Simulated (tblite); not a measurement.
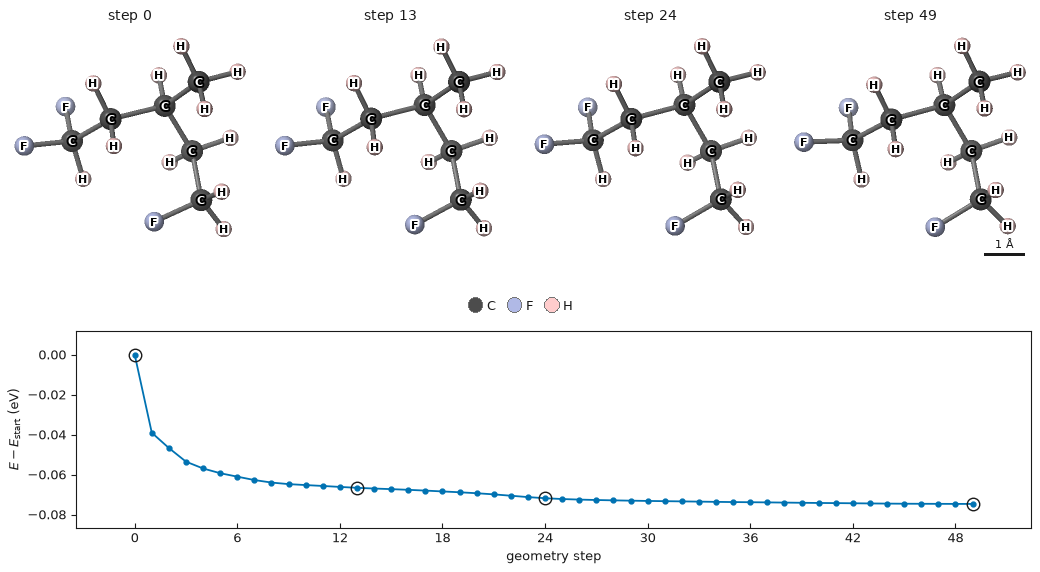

Frames of a relaxation of C6H11F3, marked on the history of the run. A ball-and-stick model, seen at a tilt.

All numbers below come from tblite, GFN2-xTB geometry optimisation, gas phase. 

**What happens along the run?**

The largest move after the best rigid fit is that of an F atom, 0.18 Å. By element the largest moves are F 0.18 Å, H 0.17 Å, C 0.04 Å. Among the contacts that change: C–H 1.111 → 1.093 Å, C–F 1.362 → 1.378 Å, C–C 1.524 → 1.537 Å, C–H 1.084 → 1.095 Å. Bond angles that change, for instance: H–C–H 104.7° → 108.2°, C–C–F 109.0° → 111.3°. The energy falls by 0.075 eV in 49 geometry steps. The run took 0.48 s on 1 thread of Arm Neoverse N1, on a shared host. From step 0 to 13: an F atom moves most (0.08 Å), energy −0.067 eV. From step 13 to 24: an H atom moves most (0.08 Å), energy −0.005 eV. From step 24 to 49: an F atom moves most (0.07 Å), energy −0.003 eV.

```
step  E − E(0), eV
   0        0.0000
   1       -0.0391
   2       -0.0467
   3       -0.0535
   4       -0.0570
   5       -0.0593
   6       -0.0610
   7       -0.0627
   8       -0.0640
   9       -0.0648
  10       -0.0653
  12       -0.0662
  14       -0.0670
  16       -0.0676
  18       -0.0684
  20       -0.0693
  22       -0.0706
  24       -0.0718
  26       -0.0725
  28       -0.0729
  31       -0.0733
  33       -0.0735
  35       -0.0738
  37       -0.0739
  39       -0.0741
  41       -0.0743
  43       -0.0744
  45       -0.0746
  47       -0.0746
  49       -0.0747
```
